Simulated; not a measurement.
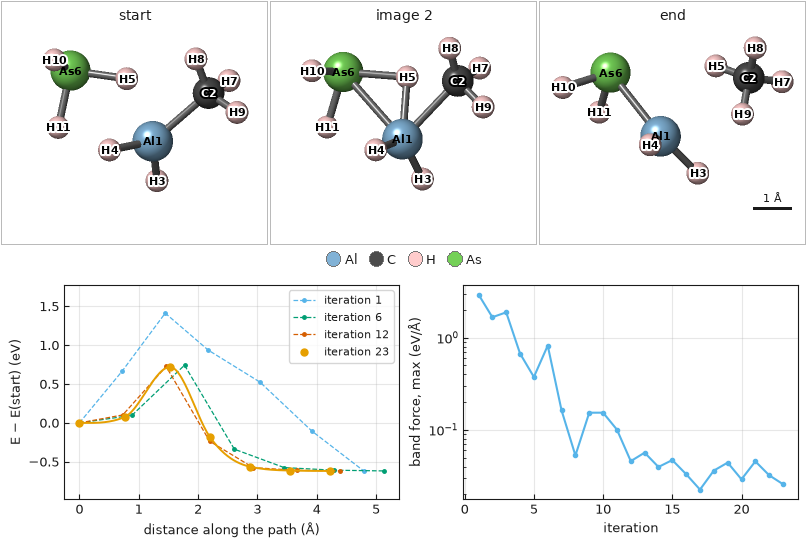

A nudged-elastic-band calculation for CH8AlAs. Images are numbered from 0 (start) to 6 (end). The plot follows the band through its iterations. Style: ball-and-stick. Shown at a tilt.

The calculation used RKS PBE-D4/def2-SVP. Set-up: 5 movable images; climbing image; force threshold 0.03 eV/Å; iteration limit 60; starting path through a guess of the saddle point.

**Did the band converge, and can the barrier be trusted?**

The result is final at these settings. The band converged in 23 iterations. The largest component of the band force went from 2.9 to 0.026 eV/Å. The climbing image converged on the top of the path. Its vibrational analysis gives one imaginary mode (1038i cm⁻¹), as a transition state must have. The first iteration put the highest image at 1.41 eV. The highest point, image 2, lies 0.72 eV above the start and 1.34 eV above the end; the end is at −0.62 eV relative to the start.

Wall time of the runs: PBE-D4/def2-SVP vibrational analysis, 54 s; PBE-D4/def2-SVP path search (11 atoms), 2.1 min. They ran on 2 threads of Intel Xeon Platinum 8488C (Sapphire Rapids). Each time covers all that its run computed. The hosts were shared, so the times are rough. The program was a development build.
